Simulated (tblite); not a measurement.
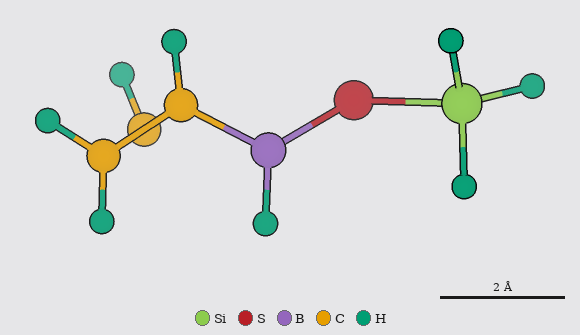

Starting structure of C₃H₈BSSi (multiplicity 2). Style: ball-and-stick. Shown at a tilt.

Theory: GFN2-xTB geometry optimisation, gas phase in tblite 0.8.0.

```xyz
14

Si    3.2908    0.1272   -0.1540
S     1.3685   -0.5468   -0.8838
B     0.1169   -0.1045    0.4671
C    -1.2863    0.4021   -0.1449
C    -2.0967   -0.7882   -0.6548
C    -2.5746   -0.0036    0.5202
H     3.3583   -0.2913    1.2539
H     4.3016   -0.5056   -0.9871
H     3.3148    1.5958   -0.2631
H     0.0120   -0.8928    1.3548
H    -1.3002    1.3410   -0.7076
H    -2.5004   -0.5915   -1.6707
H    -2.6001   -0.4376    1.5408
H    -3.4053    0.6952    0.3070
```

Predict the outcome.

Answer. The atom that moves furthest after the best rigid fit is S2 (1.65 Å). Largest moves by element: S 1.65 Å, H 1.22 Å, B 0.54 Å, C 0.31 Å, Si 0.28 Å. Among the contacts that change: S2–B3 1.894 → 1.775 Å, B3–C4 1.613 → 1.549 Å, C4–C5 1.528 → 1.477 Å, C5–C6 1.492 → 1.448 Å. Among the angles between lasting bonds that change: C4–C5–H12 111.1° → 129.1°, B3–C4–C5 110.1° → 122.0°, C6–C5–H12 120.7° → 131.4°. Among other motions, torsion angles change about Si1–S2 by about 105°. After 162 geometry steps the energy has fallen by 1.046 eV. The run took 1.9 s on 1 thread of Intel(R) Xeon(R) Processor @ 2.70GHz, with other jobs on the host.

The structure at the end:

```xyz
14

Si    3.2382    0.1876    0.1164
S     1.4070    1.0757   -0.6067
B     0.1345   -0.0358   -0.0633
C    -1.3380    0.2782   -0.4266
C    -2.3241   -0.7904   -0.6876
C    -2.4427   -0.1082    0.5836
H     3.1608    0.0938    1.5692
H     3.3782   -1.1315   -0.4870
H     4.2441    1.1318   -0.3375
H     0.4192   -0.9828    0.5646
H    -1.5003    1.1993   -0.9895
H    -3.0093   -0.8914   -1.5025
H    -2.1059   -0.6082    1.4817
H    -3.2624    0.5812    0.7631
```

After the run, drawn alike:

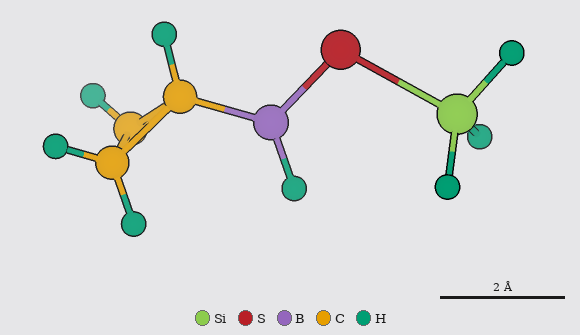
